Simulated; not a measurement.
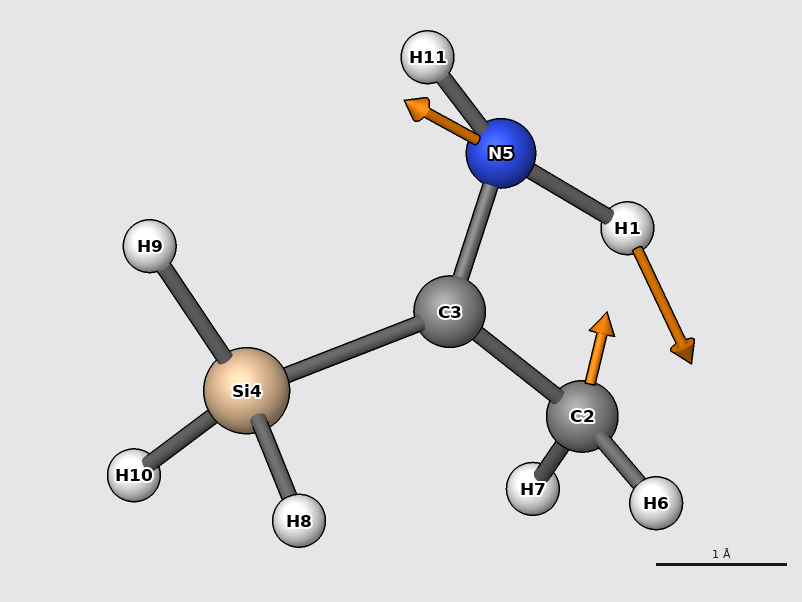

Arrows show the forces on the atoms, 0.4 Å of arrow for 1 eV/Å; forces under a tenth of the largest aren't drawn. Level of theory: PBE0-D4/def2-SVP.

### On which atom is the force largest, and how large is it?

On H1: 2.63 eV/Å.

### Which bond do the forces act along most?

H1–N5, now 1.316 Å: the forces push its atoms apart, so a first step downhill lengthens it.

List the force components in the frame of the picture (x right, y up, z towards the viewer), in eV/Å.

| atom | Fx | Fy | Fz |
| --- | --- | --- | --- |
| H1 | 1.06 | −2.24 | −0.88 |
| C2 | 0.34 | 1.42 | −0.08 |
| C3 | 0.00 | 0.01 | 0.01 |
| Si4 | −0.01 | 0.00 | 0.00 |
| N5 | −1.42 | 0.78 | 0.96 |
| H6 | 0.01 | 0.00 | 0.02 |
| H7 | −0.01 | 0.01 | −0.02 |
| H8 | 0.00 | 0.01 | −0.01 |
| H9 | 0.00 | −0.01 | 0.00 |
| H10 | 0.01 | 0.00 | 0.01 |
| H11 | 0.02 | 0.01 | −0.01 |

Time and hardware: a run of the PBE0-D4/def2-SVP calculation behind this (11 atoms in its input) took 63 s of wall time on 4 threads of Arm Neoverse V1. The host was shared, so the time is rough. The program was a development build.
